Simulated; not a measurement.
## Electronic structure of C5H8ClCuN2 (SMILES Cn1ccn(C)[c+]1[Cu-][Cl]) in real space

Input file:

```
crystal:
  periodic: [false, false, false]
  atoms:
    - {symbol: C, position_ang: [2.117431, -0.734101, -0.968347]}
    - {symbol: N, position_ang: [0.717892, -0.501311, -0.696256]}
    - {symbol: C, position_ang: [-0.315838, -0.989898, -1.457375]}
    - {symbol: C, position_ang: [-1.456447, -0.555953, -0.879224]}
    - {symbol: N, position_ang: [-1.081985, 0.183485, 0.216045]}
    - {symbol: C, position_ang: [-2.002526, 0.833536, 1.119926]}
    - {symbol: C, position_ang: [0.261921, 0.228281, 0.345146]}
    - {symbol: Cu, position_ang: [1.271535, 1.109728, 1.676155]}
    - {symbol: Cl, position_ang: [2.392935, 2.090124, 3.155061]}
    - {symbol: H, position_ang: [2.700678, -0.225497, -0.202355]}
    - {symbol: H, position_ang: [2.385752, -0.335537, -1.947984]}
    - {symbol: H, position_ang: [2.338235, -1.802218, -0.937877]}
    - {symbol: H, position_ang: [-0.158139, -1.596092, -2.333241]}
    - {symbol: H, position_ang: [-2.486298, -0.710090, -1.153311]}
    - {symbol: H, position_ang: [-2.655048, 0.097657, 1.592420]}
    - {symbol: H, position_ang: [-2.608737, 1.565469, 0.583900]}
    - {symbol: H, position_ang: [-1.421362, 1.342427, 1.887318]}
basis:
  gaussian: {orbitals: def2-TZVPP}
hamiltonian: {xc: pbe0, dispersion: d4}
output: {orbitals: {seedname: orbitals}}
```

Command:

```sh
dft run in.yaml --threads 4 --pin off --events-out ev --progress --plain --max-ram 41984MiB --backend cuda --devices 0, --max-vram 37GiB
```

Geometry: PBE0-D4/def2-TZVP.

The calculation used RKS PBE0-D4/def2-TZVPP.

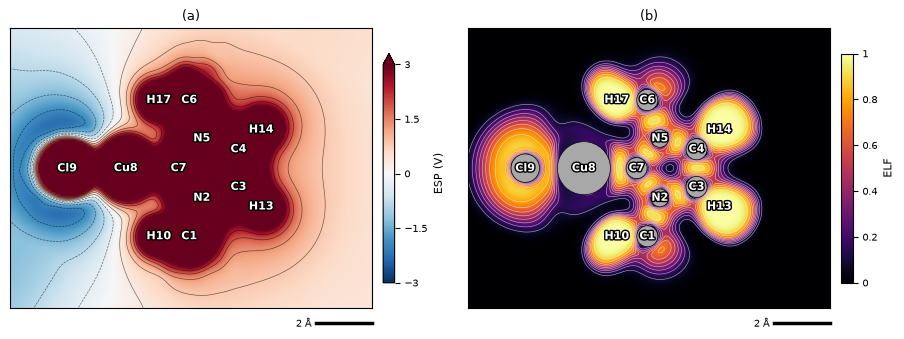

Figure 1. (a) molecular electrostatic potential; (b) ELF on the plane of atoms C3, N2 and C7. Grey discs cover the atomic cores in the ELF map.

> What do the fields say about this system?

- The section cuts through C, N, Cu, Cl and H sites.
- C–C (1.35 Å): the ELF peaks at about 0.95 between the atoms, as expected for localised, covalent bonding.
- C–N (1.35 Å): the ELF peaks at about 0.90 between the atoms; a covalent bond.
- C–Cu (1.89 Å): the ELF peaks at about 0.95 in the valence shell of C, 0.6 Å from its nucleus, and is about 0.35 at the midpoint.
- Cu–Cl (2.10 Å): the ELF peaks at about 0.85 in the valence shell of Cl, 0.8 Å from its nucleus, and is about 0.45 at the midpoint.
- C–H (1.08 Å): the ELF climbs to about 1 towards the hydrogen, as it does in any bond to H; a covalent bond by its length.
- In this plane, outside the dense part of the molecule, the potential is most negative (−2.2 V) near Cl9.

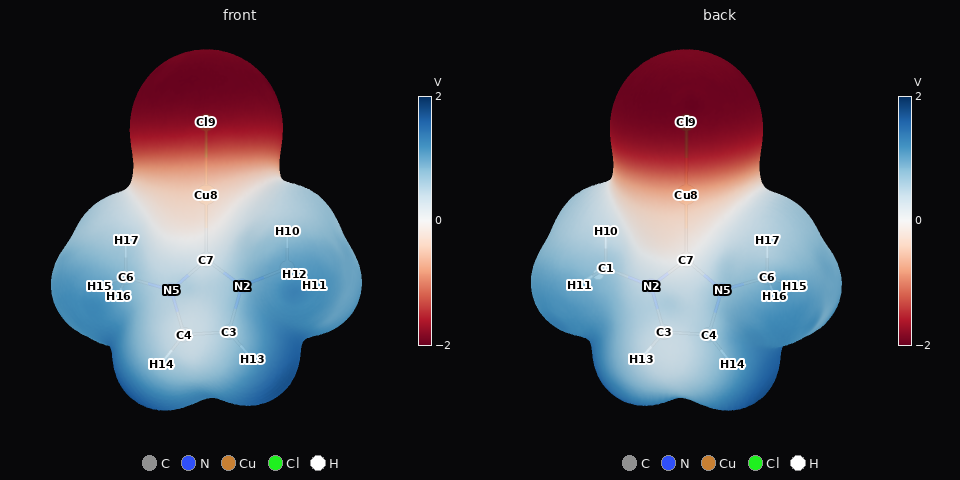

Figure 2. The electrostatic potential painted on the density surface at 0.001 e/bohr³, seen from the front and from behind; the colour scale runs from red (negative) to blue (positive).

> Where is the surface potential most negative and most positive?

The most negative region (about −2.0 V) lies over Cl9, the most positive (about +1.7 V) over H13 and H14.

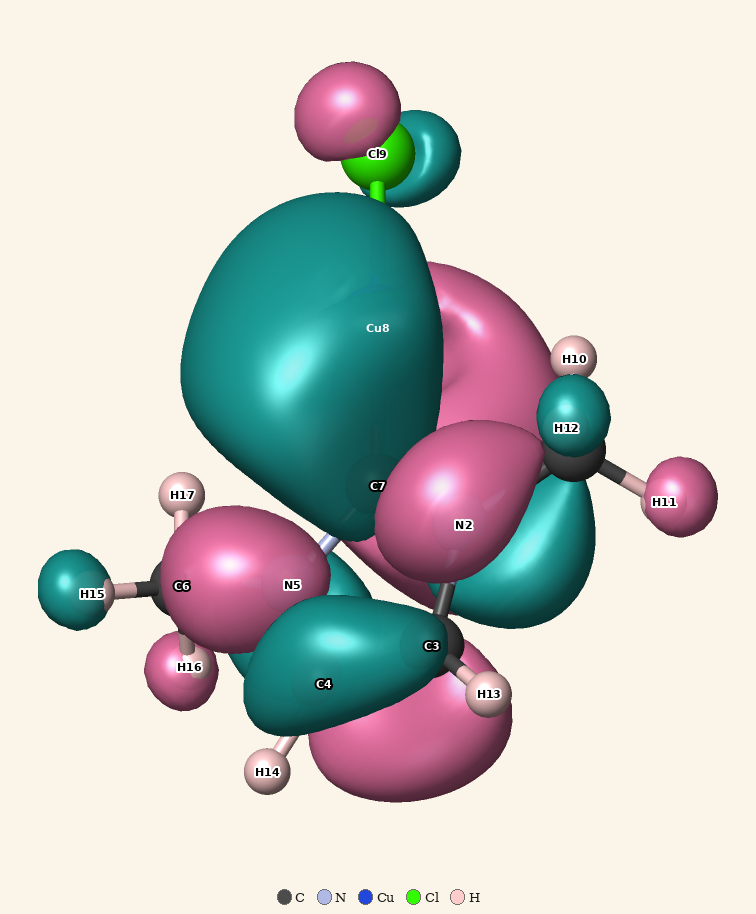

Figure 3. The LUMO at ±0.06 Å⁻³ᐟ² (teal and pink are the two phases), seen at a tilt.

> Where does this orbital lie, and at what energy?

Its weight (Hirshfeld) is mainly on C7 (about 35 %), Cu8 (about 20 %), N2 (about 15 %) and N5 (about 15 %). Its energy is −0.44 eV.

Time and hardware: the PBE0-D4/def2-TZVPP single point behind this (17 atoms in its input) took 2.5 s of wall time on one NVIDIA H100 GPU, with 4 threads of AMD EPYC 7R13. The host and GPU were shared with other jobs. The program was a development build.
